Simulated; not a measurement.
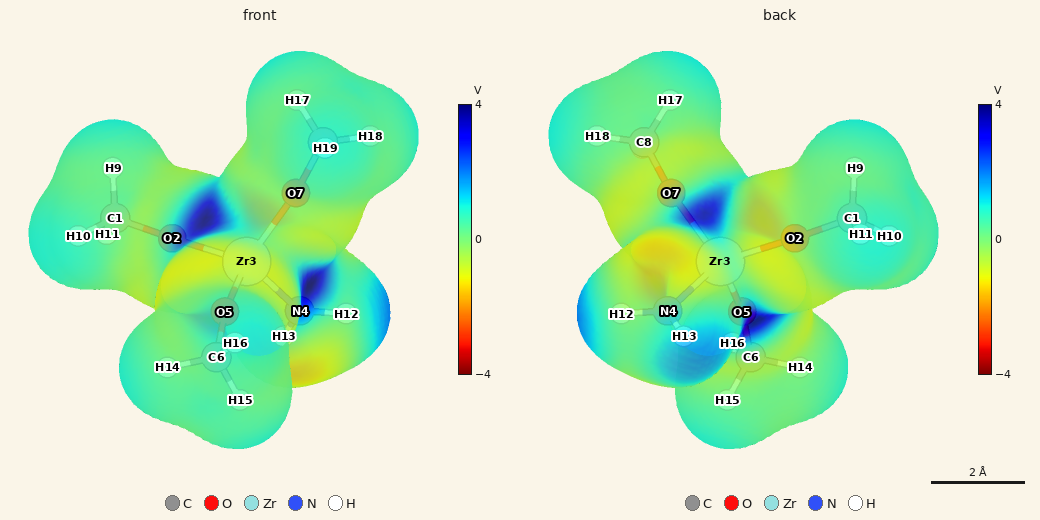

The picture shows: C3H11NO3Zr (SMILES C[O][Zr]([NH2])([O]C)[O]C). The molecular electrostatic potential painted on the density surface at 0.004 e/bohr³, seen from the front and from behind; red is negative and blue positive.

Geometry: PBE0-D4/def2-TZVP; core potentials replace the inner electrons of Zr.

These are results of an electronic-structure code, RKS PBE0-D4/def2-TZVPP, not measurements.

```tsv
atom	x (Å)	y (Å)	z (Å)
C	2.4745	-1.1764	1.6528
O	1.6464	-0.4909	0.7781
Zr	0.2421	0.2912	-0.2856
N	1.0818	1.8147	-1.3727
O	-1.1250	0.9720	0.8976
C	-2.0310	1.7227	1.6276
O	-0.5760	-0.9213	-1.5408
C	-1.2632	-1.8974	-2.2448
H	2.5540	-2.2328	1.3714
H	2.0919	-1.1238	2.6789
H	3.4826	-0.7467	1.6430
H	0.7626	2.1433	-2.2732
H	1.8883	2.3591	-1.1009
H	-1.8389	1.6264	2.7028
H	-1.9664	2.7855	1.3646
H	-3.0573	1.3871	1.4365
H	-0.8274	-2.8879	-2.0698
H	-1.2220	-1.6949	-3.3211
H	-2.3172	-1.9299	-1.9445
```

**Which sites attract a positive test charge, and which a negative one?**

A positive charge is drawn to the negative regions and a negative charge to the positive ones. The most negative region (about −1.4 V) lies over N4, the most positive (about +3.6 V) over Zr3. N4 is a likely acceptor of a hydrogen bond.

Timing: the PBE0-D4/def2-TZVPP single point behind this (19 atoms in its input) took 6.5 s (wall time) on one NVIDIA H100 GPU, with 4 threads of AMD EPYC 7R13. The command was `dft run in.yaml --threads 4 --pin off --events-out ev --progress --plain --max-ram 66560MiB --backend cuda --devices 0, --max-vram 37GiB`. The host and GPU were shared, and the program was a development build.
